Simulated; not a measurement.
## Run report: AlH2ClO, molecular dynamics (part 1 of 2)

The run: molecular dynamics of AlH2ClO. Method and program: RKS B3LYP-D4/def2-SVP.

It belongs to a series of runs on one base structure; here: dynamics from the last frame of an earlier run. Figures and captions count atoms from 1; the log counts them from 0 in places.

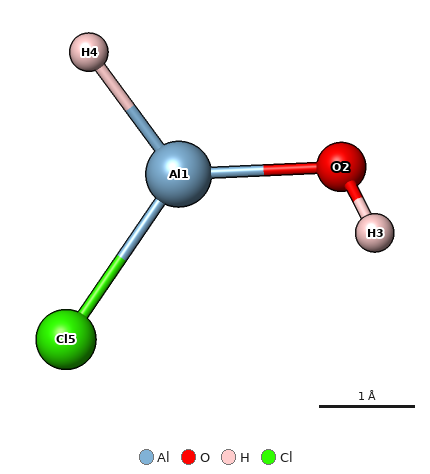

**Figure 1.** The starting structure (ball-and-stick view, seen on its broad side; atoms are numbered from 1 in the order of the input). Sticks mark near contacts.

**Input**
```yaml
crystal:
  periodic: [false, false, false]
  atoms:
    - { symbol: Al, position_ang: [-0.179851, -0.514137, -0.017214] }
    - { symbol: O, position_ang: [-0.143884, -0.396904, 1.697419] }
    - { symbol: H, position_ang: [-0.532887, 0.414694, 2.013771] }
    - { symbol: H, position_ang: [1.069065, -1.005166, -0.886958] }
    - { symbol: Cl, position_ang: [-1.650716, 0.278247, -1.299069] }
basis:
  gaussian: { orbitals: def2-SVP }
hamiltonian:
  xc: b3lyp
  dispersion: d4
md:
  timestep: 0.5
  n_steps: 150
  ensemble: nve
  temperature: 1000.0
  initial_velocities: maxwell_boltzmann
  seed: 320798
```

Launched with:
```bash
dft run input.yaml --threads 1 --pin off --max-ram 2048MiB --backend cpu --events-out ev --progress --plain --runs-dir out
```

**The program's output**
```
Engine: dft, aarch64-unknown-linux-gnu
Functional definition: B3LYP
  parameter a0 = 0.2
  parameter ax = 0.72
  parameter ac = 0.81
  exchange = (1 - a0 - ax)*slater_x + ax*b88_x + a0*exact_x
  correlation = (1 - ac)*vwn_rpa_c + ac*lyp_c
587 factors; integrals over basis functions are off by at most 4.0e-4 eV
mean field evaluation 1: about -21190.0913 eV, gradient 5.5e1 eV
mean field evaluation 2: about -21165.7029 eV, gradient 1.2e2 eV
mean field evaluation 4: about -21195.4604 eV, gradient 4.9e0 eV
mean field evaluation 8: about -21195.5195 eV, gradient 2.7e-2 eV
mean field -21195.51947414 eV, -778.9209738356 hartree, gradient 3.7e-5 eV, S^2 0.000000; 0 other end points of the search recorded, 0 dependent functions left out
the calculation of the forces begins
reference -21195.51968712 eV, -778.9209816625 hartree; 20, 20 occupied and 40, 40 virtual orbitals, 587 factors
md step     0: t =     0.00 fs  T =  1000.0 K  F+E_penalty+E_count = -21195.64729617 eV  E_kin = 0.387780 eV  conserved = -21195.25951617 eV  (22 SCF iters)
these checks for a lower state are left out or cut short: starts, cluster_reference, orbital_swaps, neighbouring_geometries, increment
587 factors; integrals over basis functions are off by at most 4.1e-4 eV
mean field evaluation 16: about -21195.5119 eV, gradient 2.4e-3 eV
mean field -21195.51223261 eV, -778.9207077141 hartree, gradient 7.4e-5 eV, S^2 0.000000; 0 other end points of the search recorded, 0 dependent functions left out
the calculation of the forces begins
reference -21195.51244628 eV, -778.9207155663 hartree; 20, 20 occupied and 40, 40 virtual orbitals, 587 factors
md step     1: t =     0.50 fs  T =   981.1 K  F+E_penalty+E_count = -21195.63995405 eV  E_kin = 0.380432 eV  conserved = -21195.25952199 eV  (22 SCF iters, 3 dispersion substeps)
[... from here on the SCF iterations and repeated set-up lines of each step are left out, up to the last step ...]
md step     2: t =     1.00 fs  T =   933.7 K  F+E_penalty+E_count = -21195.62136918 eV  E_kin = 0.362054 eV  conserved = -21195.25931503 eV  (23 SCF iters, 3 dispersion substeps)
md step     3: t =     1.50 fs  T =   865.5 K  F+E_penalty+E_count = -21195.59458946 eV  E_kin = 0.335618 eV  conserved = -21195.25897163 eV  (22 SCF iters, 3 dispersion substeps)
md step     4: t =     2.00 fs  T =   789.8 K  F+E_penalty+E_count = -21195.56487496 eV  E_kin = 0.306268 eV  conserved = -21195.25860689 eV  (24 SCF iters, 3 dispersion substeps)
md step     5: t =     2.50 fs  T =   721.0 K  F+E_penalty+E_count = -21195.53791093 eV  E_kin = 0.279590 eV  conserved = -21195.25832059 eV  (23 SCF iters, 3 dispersion substeps)
md step     6: t =     3.00 fs  T =   670.5 K  F+E_penalty+E_count = -21195.51819892 eV  E_kin = 0.260025 eV  conserved = -21195.25817380 eV  (23 SCF iters, 3 dispersion substeps)
md step     7: t =     3.50 fs  T =   644.3 K  F+E_penalty+E_count = -21195.50804199 eV  E_kin = 0.249856 eV  conserved = -21195.25818579 eV  (23 SCF iters, 3 dispersion substeps)
md step     8: t =     4.00 fs  T =   641.8 K  F+E_penalty+E_count = -21195.50722031 eV  E_kin = 0.248886 eV  conserved = -21195.25833454 eV  (23 SCF iters, 3 dispersion substeps)
md step     9: t =     4.50 fs  T =   657.1 K  F+E_penalty+E_count = -21195.51335390 eV  E_kin = 0.254797 eV  conserved = -21195.25855723 eV  (23 SCF iters, 3 dispersion substeps)
md step    10: t =     5.00 fs  T =   681.2 K  F+E_penalty+E_count = -21195.52292711 eV  E_kin = 0.264170 eV  conserved = -21195.25875695 eV  (23 SCF iters, 3 dispersion substeps)
md step    11: t =     5.50 fs  T =   706.6 K  F+E_penalty+E_count = -21195.53282422 eV  E_kin = 0.273992 eV  conserved = -21195.25883195 eV  (23 SCF iters, 3 dispersion substeps)
md step    12: t =     6.00 fs  T =   730.1 K  F+E_penalty+E_count = -21195.54187389 eV  E_kin = 0.283137 eV  conserved = -21195.25873675 eV  (23 SCF iters, 3 dispersion substeps)
md step    13: t =     6.50 fs  T =   755.4 K  F+E_penalty+E_count = -21195.55147255 eV  E_kin = 0.292929 eV  conserved = -21195.25854396 eV  (22 SCF iters, 3 dispersion substeps)
md step    14: t =     7.00 fs  T =   789.1 K  F+E_penalty+E_count = -21195.56442703 eV  E_kin = 0.305993 eV  conserved = -21195.25843409 eV  (23 SCF iters, 3 dispersion substeps)
md step    15: t =     7.50 fs  T =   834.7 K  F+E_penalty+E_count = -21195.58226762 eV  E_kin = 0.323696 eV  conserved = -21195.25857198 eV  (23 SCF iters, 3 dispersion substeps)
md step    16: t =     8.00 fs  T =   886.9 K  F+E_penalty+E_count = -21195.60286966 eV  E_kin = 0.343910 eV  conserved = -21195.25895937 eV  (23 SCF iters, 3 dispersion substeps)
md step    17: t =     8.50 fs  T =   931.1 K  F+E_penalty+E_count = -21195.62047123 eV  E_kin = 0.361051 eV  conserved = -21195.25942012 eV  (22 SCF iters, 3 dispersion substeps)
md step    18: t =     9.00 fs  T =   950.4 K  F+E_penalty+E_count = -21195.62828556 eV  E_kin = 0.368551 eV  conserved = -21195.25973485 eV  (23 SCF iters, 3 dispersion substeps)
md step    19: t =     9.50 fs  T =   933.5 K  F+E_penalty+E_count = -21195.62178947 eV  E_kin = 0.362010 eV  conserved = -21195.25977995 eV  (23 SCF iters, 3 dispersion substeps)
md step    20: t =    10.00 fs  T =   879.6 K  F+E_penalty+E_count = -21195.60063774 eV  E_kin = 0.341077 eV  conserved = -21195.25956075 eV  (22 SCF iters, 3 dispersion substeps)
md step    21: t =    10.50 fs  T =   798.0 K  F+E_penalty+E_count = -21195.56861840 eV  E_kin = 0.309455 eV  conserved = -21195.25916371 eV  (22 SCF iters, 3 dispersion substeps)
md step    22: t =    11.00 fs  T =   705.5 K  F+E_penalty+E_count = -21195.53228837 eV  E_kin = 0.273583 eV  conserved = -21195.25870542 eV  (23 SCF iters, 3 dispersion substeps)
md step    23: t =    11.50 fs  T =   621.0 K  F+E_penalty+E_count = -21195.49910295 eV  E_kin = 0.240802 eV  conserved = -21195.25830076 eV  (22 SCF iters, 3 dispersion substeps)
md step    24: t =    12.00 fs  T =   560.9 K  F+E_penalty+E_count = -21195.47554266 eV  E_kin = 0.217491 eV  conserved = -21195.25805121 eV  (22 SCF iters, 3 dispersion substeps)
md step    25: t =    12.50 fs  T =   535.1 K  F+E_penalty+E_count = -21195.46550872 eV  E_kin = 0.207485 eV  conserved = -21195.25802359 eV  (23 SCF iters, 3 dispersion substeps)
md step    26: t =    13.00 fs  T =   544.4 K  F+E_penalty+E_count = -21195.46933831 eV  E_kin = 0.211121 eV  conserved = -21195.25821694 eV  (22 SCF iters, 3 dispersion substeps)
md step    27: t =    13.50 fs  T =   581.2 K  F+E_penalty+E_count = -21195.48390352 eV  E_kin = 0.225361 eV  conserved = -21195.25854202 eV  (22 SCF iters, 3 dispersion substeps)
md step    28: t =    14.00 fs  T =   632.3 K  F+E_penalty+E_count = -21195.50404624 eV  E_kin = 0.245201 eV  conserved = -21195.25884492 eV  (22 SCF iters, 3 dispersion substeps)
md step    29: t =    14.50 fs  T =   685.8 K  F+E_penalty+E_count = -21195.52492493 eV  E_kin = 0.265934 eV  conserved = -21195.25899119 eV  (23 SCF iters, 3 dispersion substeps)
md step    30: t =    15.00 fs  T =   735.0 K  F+E_penalty+E_count = -21195.54399373 eV  E_kin = 0.285025 eV  conserved = -21195.25896918 eV  (22 SCF iters, 3 dispersion substeps)
md step    31: t =    15.50 fs  T =   779.4 K  F+E_penalty+E_count = -21195.56113888 eV  E_kin = 0.302224 eV  conserved = -21195.25891467 eV  (23 SCF iters, 3 dispersion substeps)
md step    32: t =    16.00 fs  T =   819.3 K  F+E_penalty+E_count = -21195.57671192 eV  E_kin = 0.317720 eV  conserved = -21195.25899194 eV  (23 SCF iters, 3 dispersion substeps)
md step    33: t =    16.50 fs  T =   851.0 K  F+E_penalty+E_count = -21195.58920982 eV  E_kin = 0.329985 eV  conserved = -21195.25922465 eV  (23 SCF iters, 3 dispersion substeps)
md step    34: t =    17.00 fs  T =   865.2 K  F+E_penalty+E_count = -21195.59496280 eV  E_kin = 0.335494 eV  conserved = -21195.25946880 eV  (22 SCF iters, 3 dispersion substeps)
md step    35: t =    17.50 fs  T =   852.8 K  F+E_penalty+E_count = -21195.59025019 eV  E_kin = 0.330705 eV  conserved = -21195.25954471 eV  (23 SCF iters, 3 dispersion substeps)
md step    36: t =    18.00 fs  T =   811.2 K  F+E_penalty+E_count = -21195.57394813 eV  E_kin = 0.314566 eV  conserved = -21195.25938190 eV  (22 SCF iters, 3 dispersion substeps)
md step    37: t =    18.50 fs  T =   746.8 K  F+E_penalty+E_count = -21195.54862021 eV  E_kin = 0.289578 eV  conserved = -21195.25904208 eV  (25 SCF iters, 3 dispersion substeps)
md step    38: t =    19.00 fs  T =   673.0 K  F+E_penalty+E_count = -21195.51961834 eV  E_kin = 0.260966 eV  conserved = -21195.25865252 eV  (25 SCF iters, 3 dispersion substeps)
md step    39: t =    19.50 fs  T =   605.4 K  F+E_penalty+E_count = -21195.49311609 eV  E_kin = 0.234781 eV  conserved = -21195.25833479 eV  (25 SCF iters, 3 dispersion substeps)
md step    40: t =    20.00 fs  T =   557.0 K  F+E_penalty+E_count = -21195.47416861 eV  E_kin = 0.216001 eV  conserved = -21195.25816775 eV  (24 SCF iters, 3 dispersion substeps)
md step    41: t =    20.50 fs  T =   534.4 K  F+E_penalty+E_count = -21195.46541896 eV  E_kin = 0.207240 eV  conserved = -21195.25817941 eV  (25 SCF iters, 3 dispersion substeps)
md step    42: t =    21.00 fs  T =   537.1 K  F+E_penalty+E_count = -21195.46663437 eV  E_kin = 0.208288 eV  conserved = -21195.25834654 eV  (25 SCF iters, 3 dispersion substeps)
md step    43: t =    21.50 fs  T =   558.3 K  F+E_penalty+E_count = -21195.47509259 eV  E_kin = 0.216497 eV  conserved = -21195.25859583 eV  (25 SCF iters, 3 dispersion substeps)
md step    44: t =    22.00 fs  T =   587.9 K  F+E_penalty+E_count = -21195.48678989 eV  E_kin = 0.227979 eV  conserved = -21195.25881125 eV  (25 SCF iters, 3 dispersion substeps)
md step    45: t =    22.50 fs  T =   617.4 K  F+E_penalty+E_count = -21195.49828548 eV  E_kin = 0.239413 eV  conserved = -21195.25887223 eV  (25 SCF iters, 3 dispersion substeps)
md step    46: t =    23.00 fs  T =   644.2 K  F+E_penalty+E_count = -21195.50854217 eV  E_kin = 0.249813 eV  conserved = -21195.25872963 eV  (25 SCF iters, 3 dispersion substeps)
md step    47: t =    23.50 fs  T =   673.4 K  F+E_penalty+E_count = -21195.51960294 eV  E_kin = 0.261124 eV  conserved = -21195.25847924 eV  (25 SCF iters, 3 dispersion substeps)
md step    48: t =    24.00 fs  T =   713.7 K  F+E_penalty+E_count = -21195.53508877 eV  E_kin = 0.276750 eV  conserved = -21195.25833851 eV  (25 SCF iters, 3 dispersion substeps)
md step    49: t =    24.50 fs  T =   769.7 K  F+E_penalty+E_count = -21195.55697101 eV  E_kin = 0.298484 eV  conserved = -21195.25848669 eV  (25 SCF iters, 3 dispersion substeps)
md step    50: t =    25.00 fs  T =   835.7 K  F+E_penalty+E_count = -21195.58297051 eV  E_kin = 0.324071 eV  conserved = -21195.25889917 eV  (24 SCF iters, 3 dispersion substeps)
md step    51: t =    25.50 fs  T =   896.3 K  F+E_penalty+E_count = -21195.60692644 eV  E_kin = 0.347565 eV  conserved = -21195.25936129 eV  (25 SCF iters, 3 dispersion substeps)
md step    52: t =    26.00 fs  T =   934.3 K  F+E_penalty+E_count = -21195.62194770 eV  E_kin = 0.362304 eV  conserved = -21195.25964340 eV  (25 SCF iters, 3 dispersion substeps)
md step    53: t =    26.50 fs  T =   939.2 K  F+E_penalty+E_count = -21195.62385756 eV  E_kin = 0.364212 eV  conserved = -21195.25964597 eV  (24 SCF iters, 3 dispersion substeps)
md step    54: t =    27.00 fs  T =   911.2 K  F+E_penalty+E_count = -21195.61276923 eV  E_kin = 0.353360 eV  conserved = -21195.25940935 eV  (25 SCF iters, 3 dispersion substeps)
md step    55: t =    27.50 fs  T =   860.0 K  F+E_penalty+E_count = -21195.59253393 eV  E_kin = 0.333492 eV  conserved = -21195.25904210 eV  (25 SCF iters, 3 dispersion substeps)
md step    56: t =    28.00 fs  T =   800.4 K  F+E_penalty+E_count = -21195.56904544 eV  E_kin = 0.310385 eV  conserved = -21195.25866024 eV  (24 SCF iters, 3 dispersion substeps)
md step    57: t =    28.50 fs  T =   747.8 K  F+E_penalty+E_count = -21195.54836263 eV  E_kin = 0.289999 eV  conserved = -21195.25836379 eV  (24 SCF iters, 3 dispersion substeps)
md step    58: t =    29.00 fs  T =   714.0 K  F+E_penalty+E_count = -21195.53511043 eV  E_kin = 0.276886 eV  conserved = -21195.25822402 eV  (24 SCF iters, 3 dispersion substeps)
md step    59: t =    29.50 fs  T =   704.3 K  F+E_penalty+E_count = -21195.53136932 eV  E_kin = 0.273098 eV  conserved = -21195.25827107 eV  (25 SCF iters, 3 dispersion substeps)
md step    60: t =    30.00 fs  T =   716.4 K  F+E_penalty+E_count = -21195.53628502 eV  E_kin = 0.277814 eV  conserved = -21195.25847067 eV  (24 SCF iters, 3 dispersion substeps)
md step    61: t =    30.50 fs  T =   742.7 K  F+E_penalty+E_count = -21195.54670487 eV  E_kin = 0.287988 eV  conserved = -21195.25871668 eV  (24 SCF iters, 3 dispersion substeps)
md step    62: t =    31.00 fs  T =   773.6 K  F+E_penalty+E_count = -21195.55886424 eV  E_kin = 0.299991 eV  conserved = -21195.25887343 eV  (25 SCF iters, 3 dispersion substeps)
md step    63: t =    31.50 fs  T =   803.4 K  F+E_penalty+E_count = -21195.57041166 eV  E_kin = 0.311541 eV  conserved = -21195.25887038 eV  (24 SCF iters, 3 dispersion substeps)
md step    64: t =    32.00 fs  T =   831.9 K  F+E_penalty+E_count = -21195.58136387 eV  E_kin = 0.322582 eV  conserved = -21195.25878154 eV  (25 SCF iters, 3 dispersion substeps)
md step    65: t =    32.50 fs  T =   861.7 K  F+E_penalty+E_count = -21195.59292112 eV  E_kin = 0.334137 eV  conserved = -21195.25878366 eV  (24 SCF iters, 3 dispersion substeps)
md step    66: t =    33.00 fs  T =   891.9 K  F+E_penalty+E_count = -21195.60486502 eV  E_kin = 0.345880 eV  conserved = -21195.25898478 eV  (24 SCF iters, 3 dispersion substeps)
md step    67: t =    33.50 fs  T =   914.7 K  F+E_penalty+E_count = -21195.61398977 eV  E_kin = 0.354685 eV  conserved = -21195.25930440 eV  (24 SCF iters, 3 dispersion substeps)
md step    68: t =    34.00 fs  T =   917.4 K  F+E_penalty+E_count = -21195.61530093 eV  E_kin = 0.355762 eV  conserved = -21195.25953940 eV  (24 SCF iters, 3 dispersion substeps)
md step    69: t =    34.50 fs  T =   891.0 K  F+E_penalty+E_count = -21195.60503789 eV  E_kin = 0.345500 eV  conserved = -21195.25953798 eV  (25 SCF iters, 3 dispersion substeps)
md step    70: t =    35.00 fs  T =   834.8 K  F+E_penalty+E_count = -21195.58300805 eV  E_kin = 0.323712 eV  conserved = -21195.25929637 eV  (23 SCF iters, 3 dispersion substeps)
md step    71: t =    35.50 fs  T =   757.7 K  F+E_penalty+E_count = -21195.55275501 eV  E_kin = 0.293832 eV  conserved = -21195.25892315 eV  (23 SCF iters, 3 dispersion substeps)
md step    72: t =    36.00 fs  T =   674.1 K  F+E_penalty+E_count = -21195.51996821 eV  E_kin = 0.261414 eV  conserved = -21195.25855436 eV  (22 SCF iters, 3 dispersion substeps)
md step    73: t =    36.50 fs  T =   598.5 K  F+E_penalty+E_count = -21195.49036513 eV  E_kin = 0.232070 eV  conserved = -21195.25829562 eV  (24 SCF iters, 3 dispersion substeps)
md step    74: t =    37.00 fs  T =   541.0 K  F+E_penalty+E_count = -21195.46798886 eV  E_kin = 0.209788 eV  conserved = -21195.25820102 eV  (23 SCF iters, 3 dispersion substeps)
md step    75: t =    37.50 fs  T =   505.5 K  F+E_penalty+E_count = -21195.45430661 eV  E_kin = 0.196033 eV  conserved = -21195.25827379 eV  (24 SCF iters, 3 dispersion substeps)
md step    76: t =    38.00 fs  T =   489.2 K  F+E_penalty+E_count = -21195.44815449 eV  E_kin = 0.189686 eV  conserved = -21195.25846849 eV  (23 SCF iters, 3 dispersion substeps)
md step    77: t =    38.50 fs  T =   484.3 K  F+E_penalty+E_count = -21195.44648883 eV  E_kin = 0.187794 eV  conserved = -21195.25869511 eV  (23 SCF iters, 3 dispersion substeps)
md step    78: t =    39.00 fs  T =   482.2 K  F+E_penalty+E_count = -21195.44584230 eV  E_kin = 0.187005 eV  conserved = -21195.25883754 eV  (22 SCF iters, 3 dispersion substeps)
md step    79: t =    39.50 fs  T =   477.9 K  F+E_penalty+E_count = -21195.44413791 eV  E_kin = 0.185335 eV  conserved = -21195.25880331 eV  (23 SCF iters, 3 dispersion substeps)
md step    80: t =    40.00 fs  T =   473.1 K  F+E_penalty+E_count = -21195.44204978 eV  E_kin = 0.183451 eV  conserved = -21195.25859847 eV  (22 SCF iters, 3 dispersion substeps)
md step    81: t =    40.50 fs  T =   475.6 K  F+E_penalty+E_count = -21195.44280472 eV  E_kin = 0.184437 eV  conserved = -21195.25836751 eV  (24 SCF iters, 3 dispersion substeps)
md step    82: t =    41.00 fs  T =   494.1 K  F+E_penalty+E_count = -21195.44993171 eV  E_kin = 0.191611 eV  conserved = -21195.25832025 eV  (24 SCF iters, 3 dispersion substeps)
md step    83: t =    41.50 fs  T =   530.1 K  F+E_penalty+E_count = -21195.46413003 eV  E_kin = 0.205565 eV  conserved = -21195.25856494 eV  (24 SCF iters, 3 dispersion substeps)
md step    84: t =    42.00 fs  T =   574.2 K  F+E_penalty+E_count = -21195.48168715 eV  E_kin = 0.222681 eV  conserved = -21195.25900643 eV  (23 SCF iters, 3 dispersion substeps)
md step    85: t =    42.50 fs  T =   609.8 K  F+E_penalty+E_count = -21195.49589613 eV  E_kin = 0.236472 eV  conserved = -21195.25942374 eV  (23 SCF iters, 3 dispersion substeps)
md step    86: t =    43.00 fs  T =   620.8 K  F+E_penalty+E_count = -21195.50037546 eV  E_kin = 0.240740 eV  conserved = -21195.25963560 eV  (22 SCF iters, 3 dispersion substeps)
md step    87: t =    43.50 fs  T =   599.0 K  F+E_penalty+E_count = -21195.49188224 eV  E_kin = 0.232292 eV  conserved = -21195.25959066 eV  (22 SCF iters, 3 dispersion substeps)
md step    88: t =    44.00 fs  T =   546.3 K  F+E_penalty+E_count = -21195.47120616 eV  E_kin = 0.211863 eV  conserved = -21195.25934334 eV  (22 SCF iters, 3 dispersion substeps)
md step    89: t =    44.50 fs  T =   473.0 K  F+E_penalty+E_count = -21195.44239145 eV  E_kin = 0.183403 eV  conserved = -21195.25898797 eV  (23 SCF iters, 3 dispersion substeps)
md step    90: t =    45.00 fs  T =   393.6 K  F+E_penalty+E_count = -21195.41123697 eV  E_kin = 0.152618 eV  conserved = -21195.25861886 eV  (23 SCF iters, 3 dispersion substeps)
md step    91: t =    45.50 fs  T =   323.5 K  F+E_penalty+E_count = -21195.38375390 eV  E_kin = 0.125438 eV  conserved = -21195.25831587 eV  (24 SCF iters, 3 dispersion substeps)
md step    92: t =    46.00 fs  T =   275.1 K  F+E_penalty+E_count = -21195.36483607 eV  E_kin = 0.106692 eV  conserved = -21195.25814453 eV  (23 SCF iters, 3 dispersion substeps)
md step    93: t =    46.50 fs  T =   255.5 K  F+E_penalty+E_count = -21195.35722715 eV  E_kin = 0.099085 eV  conserved = -21195.25814223 eV  (23 SCF iters, 3 dispersion substeps)
md step    94: t =    47.00 fs  T =   264.9 K  F+E_penalty+E_count = -21195.36100547 eV  E_kin = 0.102714 eV  conserved = -21195.25829165 eV  (23 SCF iters, 3 dispersion substeps)
md step    95: t =    47.50 fs  T =   297.6 K  F+E_penalty+E_count = -21195.37393146 eV  E_kin = 0.115421 eV  conserved = -21195.25850997 eV  (23 SCF iters, 3 dispersion substeps)
md step    96: t =    48.00 fs  T =   345.8 K  F+E_penalty+E_count = -21195.39276474 eV  E_kin = 0.134085 eV  conserved = -21195.25868015 eV  (23 SCF iters, 3 dispersion substeps)
md step    97: t =    48.50 fs  T =   403.0 K  F+E_penalty+E_count = -21195.41500150 eV  E_kin = 0.156268 eV  conserved = -21195.25873307 eV  (23 SCF iters, 3 dispersion substeps)
md step    98: t =    49.00 fs  T =   467.0 K  F+E_penalty+E_count = -21195.43981297 eV  E_kin = 0.181093 eV  conserved = -21195.25871995 eV  (23 SCF iters, 3 dispersion substeps)
md step    99: t =    49.50 fs  T =   537.5 K  F+E_penalty+E_count = -21195.46720466 eV  E_kin = 0.208422 eV  conserved = -21195.25878227 eV  (23 SCF iters, 3 dispersion substeps)
md step   100: t =    50.00 fs  T =   611.0 K  F+E_penalty+E_count = -21195.49593176 eV  E_kin = 0.236921 eV  conserved = -21195.25901116 eV  (23 SCF iters, 3 dispersion substeps)
md step   101: t =    50.50 fs  T =   677.9 K  F+E_penalty+E_count = -21195.52221729 eV  E_kin = 0.262882 eV  conserved = -21195.25933528 eV  (23 SCF iters, 3 dispersion substeps)
md step   102: t =    51.00 fs  T =   725.3 K  F+E_penalty+E_count = -21195.54083379 eV  E_kin = 0.281259 eV  conserved = -21195.25957434 eV  (24 SCF iters, 3 dispersion substeps)
md step   103: t =    51.50 fs  T =   743.3 K  F+E_penalty+E_count = -21195.54781687 eV  E_kin = 0.288229 eV  conserved = -21195.25958768 eV  (24 SCF iters, 3 dispersion substeps)
md step   104: t =    52.00 fs  T =   730.5 K  F+E_penalty+E_count = -21195.54264947 eV  E_kin = 0.283285 eV  conserved = -21195.25936446 eV  (24 SCF iters, 3 dispersion substeps)
md step   105: t =    52.50 fs  T =   695.0 K  F+E_penalty+E_count = -21195.52852680 eV  E_kin = 0.269526 eV  conserved = -21195.25900045 eV  (23 SCF iters, 3 dispersion substeps)
md step   106: t =    53.00 fs  T =   650.7 K  F+E_penalty+E_count = -21195.51095386 eV  E_kin = 0.252330 eV  conserved = -21195.25862384 eV  (24 SCF iters, 3 dispersion substeps)
```

Timing: the B3LYP-D4/def2-SVP dynamics run behind this (5 atoms in its input) took 3.8 min of wall time on one thread of Arm Neoverse V1, with a peak memory of 0.11 GiB. The host was shared, and the program was a development build.
